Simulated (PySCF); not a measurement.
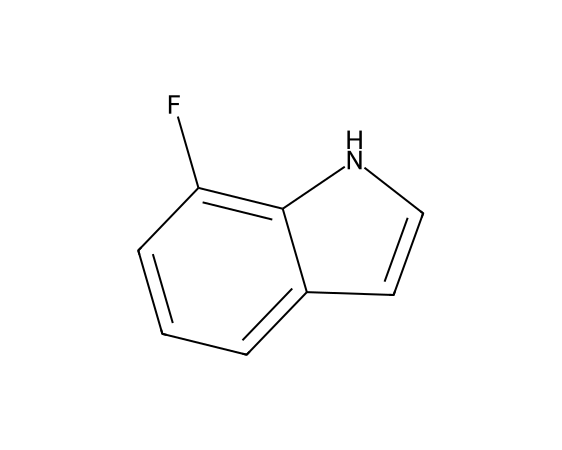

Simulated data, not a measurement (program: PySCF).

2D structure.

Transcribe the drawing into SMILES.

Fc1cccc2cc[nH]c12

Give the formula, hydrogens included.

C8H6FN.

An optimisation with PBE0-D3(BJ)/def2-SVP gave a structure of which point group?

Cs.

Cost: the PBE0-D3(BJ)/def2-SVP geometry optimisation behind this (16 atoms in its input) took 95 s of wall time on one thread (processor not recorded).
